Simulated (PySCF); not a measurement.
**Geometry relaxation of C₂H₁₀Ge₂**

The run: geometry relaxation of C₂H₁₀Ge₂. Method and program: PBE0-D3(BJ)/def2-SVP geometry optimisation, gas phase (PySCF 2.14.0).

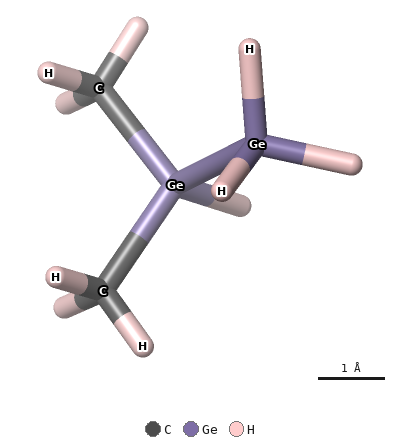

**Figure 1.** The structure as given in the input (stick view, seen at a tilt). Sticks mark near contacts. Bond lengths as drawn: C–Ge 1.98 Å, C–H 1.06 to 1.12 Å, Ge–Ge 2.44 Å and Ge–H 1.48 to 1.52 Å.

## Input file
```
{"job": {"xc": "PBE0", "basis": "def2-SVP", "d3": "d3bj", "grid": 1, "shake": 0.01, "kind": "geom"}, "charge": 0, "multiplicity": 1}
C     -1.364510    -1.401570     0.009550
Ge    -0.202340     0.106000    -0.536080
C     -0.777460     1.774320     0.365880
Ge     2.128440    -0.423180    -0.067840
H     -1.143940    -2.294940    -0.543420
H     -2.430200    -1.129770    -0.191520
H     -1.266100    -1.574830     1.069690
H     -0.348750     0.326680    -2.036490
H     -1.774340     2.051640     0.116370
H     -0.106560     2.603100     0.125840
H     -0.733080     1.642520     1.462320
H      2.944580    -0.757690    -1.251910
H      2.227300    -1.604780     0.829750
H      2.839800     0.667440     0.640100
```

The first line tells a small driver script what to run in PySCF; the rest is the geometry in Å.

Run on 1 CPU thread, shared host.

Launch command:
```bash
OMP_NUM_THREADS=1 python <driver script> task.json out
```

## The program's output
```
step   0  E = -4235.04068660  max force = 0.027263
step   1  E = -4235.04676344  max force = 0.007306
step   2  E = -4235.04763517  max force = 0.002097
step   3  E = -4235.04771219  max force = 0.000548
step   4  E = -4235.04776183  max force = 0.000620
step   5  E = -4235.04777777  max force = 0.000629
step   6  E = -4235.04778932  max force = 0.000299
optimisation converged
```

## Trajectory as extended XYZ (Å, eV, eV/Å), 7 frames, from step=0 to step=6
```
14
Properties=species:S:1:pos:R:3:forces:R:3 step=0 energy=-115241.32693
C    -1.3645   -1.4016    0.0095   -0.7560   1.4019  -0.4186
Ge   -0.2023    0.1060   -0.5361   -0.2507   0.0479   0.4140
C    -0.7775    1.7743    0.3659    1.2983  -0.7241   0.7163
Ge    2.1284   -0.4232   -0.0678   -1.0773   0.1865   0.0273
H    -1.1439   -2.2949   -0.5434    0.2892  -0.7820  -0.4059
H    -2.4302   -1.1298   -0.1915    0.5237  -0.1014   0.0770
H    -1.2661   -1.5748    1.0697    0.1284  -0.2244   0.7071
H    -0.3488    0.3267   -2.0365   -0.0429   0.0172  -0.4217
H    -1.7743    2.0516    0.1164   -1.2371   0.2409  -0.4542
H    -0.1066    2.6031    0.1258    0.1493   0.1425  -0.1724
H    -0.7331    1.6425    1.4623   -0.0008  -0.0500  -0.1319
H     2.9446   -0.7577   -1.2519    0.5564  -0.2337  -1.1456
H     2.2273   -1.6048    0.8297   -0.0467  -0.8948   0.6770
H     2.8398    0.6674    0.6401    0.4663   0.9735   0.5317
14
Properties=species:S:1:pos:R:3:forces:R:3 step=1 energy=-115241.49229
C    -1.5743   -1.1801   -0.0462    0.1070  -0.2319   0.0003
Ge   -0.1847    0.0981   -0.5546   -0.0042   0.0742  -0.1289
C    -0.5071    1.7909    0.3742   -0.3739   0.1316  -0.0962
Ge    2.0532   -0.6679    0.0194    0.3757  -0.1059   0.0601
H    -1.4372   -2.1301   -0.5942   -0.0792   0.1477   0.1136
H    -2.5678   -0.7701   -0.2841    0.0216  -0.0258   0.0019
H    -1.5231   -1.3889    1.0352   -0.0294   0.0079  -0.0941
H    -0.2749    0.3356   -2.0906    0.0526  -0.0175   0.1559
H    -1.5308    2.1475    0.1361    0.2852  -0.0539   0.0670
H     0.2118    2.5670    0.0777    0.0209  -0.0093  -0.0390
H    -0.4381    1.6557    1.4621    0.0150  -0.0396   0.0539
H     2.8912   -1.0343   -1.2541   -0.2051   0.0838   0.3499
H     2.0627   -1.9163    0.9712   -0.0380   0.3471  -0.2624
H     2.7986    0.4953    0.7617   -0.1482  -0.3083  -0.1819
14
Properties=species:S:1:pos:R:3:forces:R:3 step=2 energy=-115241.51601
C    -1.5620   -1.1910   -0.0456    0.0791  -0.0401  -0.0068
Ge   -0.1837    0.1049   -0.5550   -0.0246   0.0259   0.0252
C    -0.5165    1.7989    0.3719   -0.1078   0.0183   0.0004
Ge    2.0517   -0.6609    0.0172    0.0602   0.0075  -0.0046
H    -1.4260   -2.1385   -0.5872   -0.0140   0.0057   0.0069
H    -2.5582   -0.7904   -0.2840   -0.0115   0.0010  -0.0017
H    -1.5138   -1.3985    1.0334   -0.0059   0.0081  -0.0002
H    -0.2629    0.3411   -2.0812    0.0136   0.0032  -0.0083
H    -1.5308    2.1591    0.1359    0.0412   0.0027   0.0093
H     0.2060    2.5711    0.0717    0.0167  -0.0180  -0.0110
H    -0.4454    1.6602    1.4611    0.0132  -0.0078  -0.0096
H     2.8808   -1.0342   -1.2309   -0.0253   0.0043   0.0300
H     2.0378   -1.8902    0.9516   -0.0336   0.0198  -0.0111
H     2.8026    0.4709    0.7551   -0.0013  -0.0305  -0.0185
14
Properties=species:S:1:pos:R:3:forces:R:3 step=3 energy=-115241.51811
C    -1.5491   -1.1965   -0.0457    0.0250  -0.0146  -0.0065
Ge   -0.1839    0.1113   -0.5554   -0.0084   0.0282   0.0098
C    -0.5270    1.8037    0.3704   -0.0274  -0.0048   0.0037
Ge    2.0500   -0.6565    0.0181   -0.0044   0.0173  -0.0037
H    -1.4085   -2.1437   -0.5855    0.0006  -0.0101  -0.0040
H    -2.5491   -0.8041   -0.2837   -0.0038  -0.0037   0.0018
H    -1.4999   -1.4014    1.0336   -0.0003   0.0047   0.0071
H    -0.2587    0.3467   -2.0821    0.0029   0.0025  -0.0073
H    -1.5388    2.1658    0.1348   -0.0079   0.0080  -0.0040
H     0.1982    2.5731    0.0688    0.0087  -0.0076  -0.0012
H    -0.4534    1.6638    1.4592    0.0069   0.0003  -0.0041
H     2.8743   -1.0399   -1.2255    0.0075  -0.0109  -0.0193
H     2.0141   -1.8833    0.9507   -0.0194  -0.0201   0.0208
H     2.8114    0.4635    0.7561    0.0199   0.0107   0.0070
14
Properties=species:S:1:pos:R:3:forces:R:3 step=4 energy=-115241.51946
C    -1.5309   -1.2050   -0.0469   -0.0157   0.0046  -0.0047
Ge   -0.1841    0.1215   -0.5565    0.0035   0.0173  -0.0040
C    -0.5426    1.8114    0.3679    0.0307  -0.0176   0.0039
Ge    2.0480   -0.6502    0.0211   -0.0319   0.0096   0.0027
H    -1.3798   -2.1516   -0.5847    0.0125  -0.0095  -0.0052
H    -2.5369   -0.8270   -0.2841    0.0011  -0.0053   0.0015
H    -1.4791   -1.4062    1.0330    0.0048   0.0001   0.0055
H    -0.2545    0.3553   -2.0839   -0.0055   0.0022  -0.0021
H    -1.5534    2.1734    0.1308   -0.0251   0.0032  -0.0092
H     0.1844    2.5791    0.0663   -0.0030   0.0036   0.0047
H    -0.4673    1.6710    1.4564   -0.0039   0.0056  -0.0003
H     2.8664   -1.0520   -1.2199    0.0145  -0.0137  -0.0234
H     1.9821   -1.8744    0.9562    0.0003  -0.0178   0.0211
H     2.8272    0.4572    0.7582    0.0177   0.0178   0.0096
14
Properties=species:S:1:pos:R:3:forces:R:3 step=5 energy=-115241.51989
C    -1.5196   -1.2103   -0.0488   -0.0221   0.0066  -0.0018
Ge   -0.1839    0.1278   -0.5576    0.0086   0.0060  -0.0077
C    -0.5527    1.8156    0.3660    0.0324  -0.0113   0.0029
Ge    2.0467   -0.6460    0.0246   -0.0221   0.0001   0.0031
H    -1.3584   -2.1560   -0.5857    0.0110  -0.0033  -0.0013
H    -2.5297   -0.8431   -0.2860    0.0026  -0.0053  -0.0004
H    -1.4656   -1.4096    1.0315    0.0041  -0.0022   0.0010
H    -0.2531    0.3603   -2.0854   -0.0051   0.0032   0.0015
H    -1.5642    2.1746    0.1260   -0.0144  -0.0019  -0.0064
H     0.1731    2.5853    0.0663   -0.0071   0.0061   0.0034
H    -0.4789    1.6760    1.4547   -0.0081   0.0038   0.0009
H     2.8617   -1.0629   -1.2150    0.0062  -0.0087  -0.0070
H     1.9668   -1.8663    0.9659    0.0074  -0.0025   0.0106
H     2.8375    0.4570    0.7576    0.0065   0.0093   0.0014
14
Properties=species:S:1:pos:R:3:forces:R:3 step=6 energy=-115241.52021
C    -1.5084   -1.2161   -0.0520   -0.0133   0.0054   0.0002
Ge   -0.1830    0.1336   -0.5589    0.0082  -0.0076  -0.0051
C    -0.5637    1.8189    0.3637    0.0154  -0.0005   0.0026
Ge    2.0459   -0.6408    0.0300   -0.0027  -0.0073   0.0011
H    -1.3342   -2.1603   -0.5878    0.0043   0.0019   0.0024
H    -2.5224   -0.8613   -0.2907    0.0023  -0.0032  -0.0029
H    -1.4529   -1.4140    1.0286    0.0010  -0.0027  -0.0027
H    -0.2515    0.3644   -2.0870   -0.0013   0.0049   0.0035
H    -1.5766    2.1718    0.1186    0.0008  -0.0050  -0.0019
H     0.1587    2.5932    0.0676   -0.0068   0.0042  -0.0001
H    -0.4945    1.6804    1.4527   -0.0082  -0.0003   0.0006
H     2.8574   -1.0772   -1.2068   -0.0036  -0.0026   0.0090
H     1.9573   -1.8526    0.9833    0.0087   0.0118   0.0006
H     2.8474    0.4625    0.7527   -0.0047   0.0009  -0.0073
```

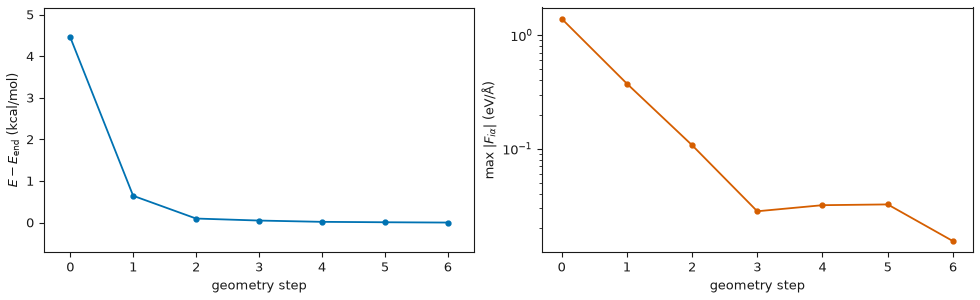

**Figure 2.** Progress of the relaxation, step by step (steps are counted from 0).

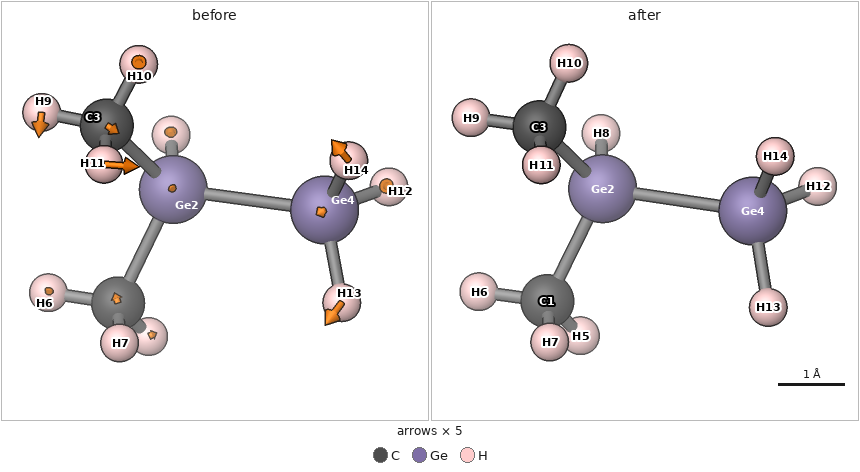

**Figure 3.** Before (left) and after (right) the relaxation, at one scale (ball-and-stick view, seen at a tilt). The orange arrows give the displacements, magnified 5 times. After 6 geometry steps the energy has fallen by 4.46 kcal/mol. Largest force component: 1.4 eV/Å at the start, 0.015 eV/Å at the end. H11 moves most after the best rigid fit: 0.11 Å. Largest moves by element: H 0.11 Å, C 0.05 Å, Ge 0.04 Å. Among the contacts that change: Ge4–H12 1.476 → 1.542 Å, Ge4–H13 1.487 → 1.544 Å, C3–H9 1.064 → 1.100 Å, C1–H5 1.074 → 1.100 Å. Among the angles that change: Ge2–Ge4–H12 115.1° → 112.2°, H5–C1–H7 110.7° → 108.4°, H13–Ge4–H14 105.3° → 107.6°. (Atoms are counted from 1 in the order of the input.)

## Results in brief

```json
{"quantity": "outcome", "value": "converged"}
{"quantity": "total energy", "value": "−4235.047789 hartree"}
{"quantity": "dipole moment", "value": "1.11 D"}
{"quantity": "point group", "value": "C1"}
{"quantity": "wall time", "value": "79 s"}
{"quantity": "peak memory", "value": "0.57 GiB"}
```

Hardware used: one thread of Arm Neoverse V1. The machine was shared with other jobs.
